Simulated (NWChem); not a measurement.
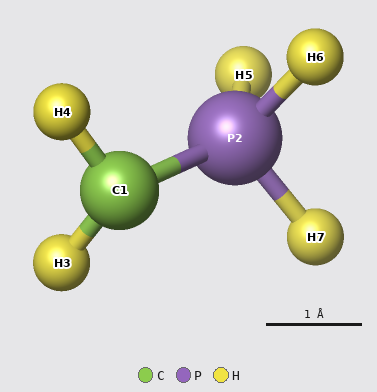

The input geometry (ball-and-stick view, seen at a tilt; atoms are numbered from 1 in the order of the input).

Excited-state calculation of CH₅P (part 1 of 4)

CH₅P, SMILES C=[PH3], computed with TDDFT (BLYP)/cc-pVDZ, RKS, dispersion D3(0) (NWChem 7.3.0).

The geometry comes from this level: GFN2-xTB.

## Input
```
START job
memory 2200 mb

GEOMETRY noautosym nocenter noautoz
 C     -0.281680    -1.050340     0.348250
 P      0.149100     0.529870    -0.077390
 H      0.421910    -1.770040    -0.065370
 H     -1.301990    -1.269010     0.039840
 H      0.297370     1.296230    -1.271240
 H     -0.671430     1.427630     0.575220
 H      1.386720     0.835670     0.450710
END

BASIS spherical bse
 * library cc-pVDZ
END

BASIS "cd basis" spherical
 * library "weigend coulomb fitting"
END

DFT
 xc becke88 lyp
 disp vdw 3
 grid coarse
END

TDDFT
 rpa
 nroots 2
 notriplet
 freeze core 6
END

TASK tddft energy
```

Run on 1 thread of AMD EPYC (Zen 3), 24 GiB of memory available, shared host.

Run as:
```bash
nwchem job.nw > job.out
```

## Log
```
Northwest Computational Chemistry Package (NWChem) 7.3.0
             --------------------------------------------------------

           Job information
           ---------------

    nwchem branch   = 7.3.0
    use scalapack   = T
    input           = job.nw
    prefix          = job.
    data base       = ./job.db
    status          = startup
    nproc           =        1

           Memory information
           ------------------

    heap     =     72089600 doubles =      550.0 Mbytes
    stack    =     72089597 doubles =      550.0 Mbytes
    global   =    144179200 doubles =     1100.0 Mbytes (distinct from heap & stack)
    total    =    288358397 doubles =     2200.0 Mbytes
    verify   = yes
    hardfail = no

           Directory information
           ---------------------

  0 permanent = .
  0 scratch   = .

                                NWChem Input Module
                                -------------------

 Scaling coordinates for geometry "geometry" by  1.889725989
 (inverse scale =  0.529177249)

                             Geometry "geometry" -> ""
                             -------------------------

 Output coordinates in angstroms (scale by  1.889725989 to convert to a.u.)

  No.       Tag          Charge          X              Y              Z
 ---- ---------------- ---------- -------------- -------------- --------------
    1 C                    6.0000    -0.28168000    -1.05034000     0.34825000
    2 P                   15.0000     0.14910000     0.52987000    -0.07739000
    3 H                    1.0000     0.42191000    -1.77004000    -0.06537000
    4 H                    1.0000    -1.30199000    -1.26901000     0.03984000
    5 H                    1.0000     0.29737000     1.29623000    -1.27124000
    6 H                    1.0000    -0.67143000     1.42763000     0.57522000
    7 H                    1.0000     1.38672000     0.83567000     0.45071000

      Atomic Mass
      -----------

      C                 12.000000
      P                 30.973760
      H                  1.007825

 Effective nuclear repulsion energy (a.u.)      63.5672278156

            Nuclear Dipole moment (a.u.)
            ----------------------------
        X                 Y               Z
 ---------------- ---------------- ----------------
     1.2831239462     4.0940724570     1.2430806525

            XYZ format geometry
            -------------------
     7
 geometry
 C                    -0.28168000    -1.05034000     0.34825000
 P                     0.14910000     0.52987000    -0.07739000
 H                     0.42191000    -1.77004000    -0.06537000
 H                    -1.30199000    -1.26901000     0.03984000
 H                     0.29737000     1.29623000    -1.27124000
 H                    -0.67143000     1.42763000     0.57522000
 H                     1.38672000     0.83567000     0.45071000

 ==============================================================================
                                internuclear distances
 ------------------------------------------------------------------------------
       center one      |      center two      | atomic units |  angstroms
 ------------------------------------------------------------------------------
    2 P                |   1 C                |     3.19794  |     1.69228
    3 H                |   1 C                |     2.05632  |     1.08816
    4 H                |   1 C                |     2.05621  |     1.08810
    5 H                |   2 P                |     2.69547  |     1.42638
    6 H                |   2 P                |     2.60833  |     1.38027
    7 H                |   2 P                |     2.60762  |     1.37989
 ------------------------------------------------------------------------------
                         number of included internuclear distances:          6
 ==============================================================================

 ==============================================================================
                                 internuclear angles
 ------------------------------------------------------------------------------
        center 1       |       center 2       |       center 3       |  degrees
 ------------------------------------------------------------------------------
    2 P                |   1 C                |   3 H                |   110.94
    2 P                |   1 C                |   4 H                |   110.80
    3 H                |   1 C                |   4 H                |   111.45
    1 C                |   2 P                |   5 H                |   137.62
    1 C                |   2 P                |   6 H                |   109.70
    1 C                |   2 P                |   7 H                |   109.82
    5 H                |   2 P                |   6 H                |    96.20
    5 H                |   2 P                |   7 H                |    96.20
    6 H                |   2 P                |   7 H                |   102.01
 ------------------------------------------------------------------------------
                            number of included internuclear angles:          9
 ==============================================================================

 Summary of "ao basis" -> "" (spherical)
 ------------------------------------------------------------------------------
       Tag                 Description            Shells   Functions and Types
 ---------------- ------------------------------  ------  ---------------------
 *                          cc-pVDZ                   on all atoms

 Summary of "cd basis" -> "" (spherical)
 ------------------------------------------------------------------------------
       Tag                 Description            Shells   Functions and Types
 ---------------- ------------------------------  ------  ---------------------
 *                  weigend coulomb fitting           on all atoms

                                 NWChem DFT Module
                                 -----------------

                      Basis "ao basis" -> "ao basis" (spherical)
                      -----
  [basis functions not shown]

 Summary of "ao basis" -> "ao basis" (spherical)
 ------------------------------------------------------------------------------
       Tag                 Description            Shells   Functions and Types
 ---------------- ------------------------------  ------  ---------------------
 C                          cc-pVDZ                  6       14   3s2p1d
 P                          cc-pVDZ                  8       18   4s3p1d
 H                          cc-pVDZ                  3        5   2s1p

                      Basis "cd basis" -> "cd basis" (spherical)
                      -----
  [basis functions not shown]

 Summary of "cd basis" -> "cd basis" (spherical)
 ------------------------------------------------------------------------------
       Tag                 Description            Shells   Functions and Types
 ---------------- ------------------------------  ------  ---------------------
 C                  weigend coulomb fitting         15       49   6s4p3d1f1g
 P                  weigend coulomb fitting         17       51   8s4p3d1f1g
 H                  weigend coulomb fitting          5       11   3s1p1d

 Summary of "ao basis" -> "ao basis" (spherical)
 ------------------------------------------------------------------------------
       Tag                 Description            Shells   Functions and Types
 ---------------- ------------------------------  ------  ---------------------
 C                          cc-pVDZ                  6       14   3s2p1d
 P                          cc-pVDZ                  8       18   4s3p1d
 H                          cc-pVDZ                  3        5   2s1p

  Caching 1-el integrals

            General Information
            -------------------
          SCF calculation type: DFT
          Wavefunction type:  closed shell.
          No. of atoms     :     7
          No. of electrons :    26
           Alpha electrons :    13
            Beta electrons :    13
          Charge           :     0
          Spin multiplicity:     1
          Use of symmetry is: off; symmetry adaption is: off
          Maximum number of iterations:  50
          AO basis - number of functions:    57
                     number of shells:    29
          A Charge density fitting basis will be used.
          CD basis - number of functions:   155
                     number of shells:    57
          Convergence on energy requested:  1.00D-06
          Convergence on density requested:  1.00D-05
          Convergence on gradient requested:  5.00D-04

              XC Information
              --------------
                    Becke 1988 Exchange Functional  1.000
              Lee-Yang-Parr Correlation Functional  1.000

             Grid Information
             ----------------
          Grid used for XC integration:  coarse
          Radial quadrature: Mura-Knowles
          Angular quadrature: Lebedev.
          Tag              B.-S. Rad. Rad. Pts. Rad. Cut. Ang. Pts.
          ---              ---------- --------- --------- ---------
          C                   0.70       35           8.0       302
          P                   1.00       70           8.0       302
          H                   0.35       35          10.0       302
          Grid pruning is: on
          Number of quadrature shells:   280
          Spatial weights used:  Erf1

          Convergence Information
          -----------------------
          Convergence aids based upon iterative change in
          total energy or number of iterations.
          Levelshifting, if invoked, occurs when the
          HOMO/LUMO gap drops below (HL_TOL):  1.00D-02
          DIIS, if invoked, will attempt to extrapolate
          using up to (NFOCK): 10 stored Fock matrices.

                    Damping( 0%)  Levelshifting(0.5)       DIIS
                  --------------- ------------------- ---------------
          dE  on:    start            ASAP                start
          dE off:    2 iters         50 iters            50 iters

      Screening Tolerance Information
      -------------------------------
          Density screening/tol_rho:  1.00D-10
          AO Gaussian exp screening on grid/accAOfunc:  14
          CD Gaussian exp screening on grid/accCDfunc:  20
          XC Gaussian exp screening on grid/accXCfunc:  20
          Schwarz screening/accCoul:  1.00D-08

      Dispersion Parameters
      ---------------------

             DFT-D3 Model
          s6 scale factor  :        1.000000000000
          s8 scale factor  :        1.682000000000
          sr6 scale factor :        1.094000000000
          sr8 scale factor :        1.000000000000
              vdW contrib  :       -0.001986499902

      Superposition of Atomic Density Guess
      -------------------------------------

 Sum of atomic energies:        -380.81245528

      Non-variational initial energy
      ------------------------------

 Total energy =    -381.924725
 1-e energy   =    -649.978787
 2-e energy   =     204.486834
 HOMO         =      -0.232151
 LUMO         =       0.068638

   Time after variat. SCF:      0.7

      3 Center 2 Electron Integral Information
      ----------------------------------------
          Maximum number of 3-center 2e- integrals is:          503595.
            This is reduced with Schwarz screening to:          324880.
            Incore requires a per proc buffer size of:          301786.
          Minimum dble words available (all nodes) is:       144161172
                   This is reduced (for later use) to:       143945389
                      proc 0 Suggested buffer size is:          301786
                         Max Suggested buffer size is:          301786
                              no. integral batches is:            1000

           0.302 MW buffer allocated for incore 3-center
          2e- integral storage on stack.
   Time prior to 1st pass:      0.8

 Grid_pts file          = ./job.gridpts.0
 Record size in doubles =  12289        No. of grid_pts per rec  =   3070
 Max. records in memory =     32        Max. recs in file   = *********

           Memory utilization after 1st SCF pass:
           Heap Space remaining (MW):       38.12            38124376
          Stack Space remaining (MW):       71.79            71786252

   convergence    iter        energy       DeltaE   RMS-Dens  Diis-err    time
 ---------------- ----- ----------------- --------- --------- ---------  ------
 d= 0,ls=0.0,diis     1   -382.2669052288 -4.46D+02  3.82D-02  3.84D-01     1.0
 d= 0,ls=0.0,diis     2   -382.0520530919  2.15D-01  3.28D-02  1.45D+00     1.1
 d= 0,ls=0.0,diis     3   -382.3137345486 -2.62D-01  4.97D-03  7.00D-02     1.3
 d= 0,ls=0.0,diis     4   -382.3242796575 -1.05D-02  1.24D-03  4.33D-03     1.5
 d= 0,ls=0.0,diis     5   -382.3249602062 -6.81D-04  3.54D-04  4.73D-04     1.6
  Resetting Diis
 d= 0,ls=0.0,diis     6   -382.3250323008 -7.21D-05  8.07D-05  1.38D-05     1.8
 d= 0,ls=0.0,diis     7   -382.3250351161 -2.82D-06  1.48D-05  2.12D-07     2.0
 d= 0,ls=0.0,diis     8   -382.3250351212 -5.17D-09  1.08D-05  1.79D-07     2.1
 d= 0,ls=0.0,diis     9   -382.3250351491 -2.78D-08  3.98D-06  4.65D-08     2.3

         Total DFT energy =     -382.325035149061
      One electron energy =     -651.644552729580
           Coulomb energy =      236.249749684357
    Exchange-Corr. energy =      -30.495473419570
 Nuclear repulsion energy =       63.567227815634

    Dispersion correction =       -0.001986499902

 Numeric. integr. density =       26.000075961514

     Total iterative time =      1.6s

                       DFT Final Molecular Orbital Analysis
                       ------------------------------------

 Vector    1  Occ=2.000000D+00  E=-7.643979D+01
              MO Center=  1.5D-01,  5.3D-01, -7.7D-02, r^2= 4.1D-03
   Bfn.  Coefficient  Atom+Function         Bfn.  Coefficient  Atom+Function
  ----- ------------  ---------------      ----- ------------  ---------------
    15      0.999993  2 P  s

 Vector    2  Occ=2.000000D+00  E=-9.880459D+00
              MO Center= -2.8D-01, -1.1D+00,  3.5D-01, r^2= 2.8D-02
   Bfn.  Coefficient  Atom+Function         Bfn.  Coefficient  Atom+Function
  ----- ------------  ---------------      ----- ------------  ---------------
     1      1.007441  1 C  s

 Vector    3  Occ=2.000000D+00  E=-6.358430D+00
              MO Center=  1.5D-01,  5.3D-01, -7.7D-02, r^2= 9.1D-02
   Bfn.  Coefficient  Atom+Function         Bfn.  Coefficient  Atom+Function
  ----- ------------  ---------------      ----- ------------  ---------------
    16      1.018699  2 P  s                 18     -0.036083  2 P  s
    17      0.031224  2 P  s

 Vector    4  Occ=2.000000D+00  E=-4.584361D+00
              MO Center=  1.5D-01,  5.3D-01, -7.7D-02, r^2= 8.3D-02
   Bfn.  Coefficient  Atom+Function         Bfn.  Coefficient  Atom+Function
  ----- ------------  ---------------      ----- ------------  ---------------
    19      0.961089  2 P  px                20     -0.277127  2 P  py
    21     -0.059045  2 P  pz
```

Timing: the NWChem run behind this (7 atoms in its input) needed 8.7 s of wall time on one thread of AMD EPYC 7B13 (Zen 3). The machine was shared with other jobs.
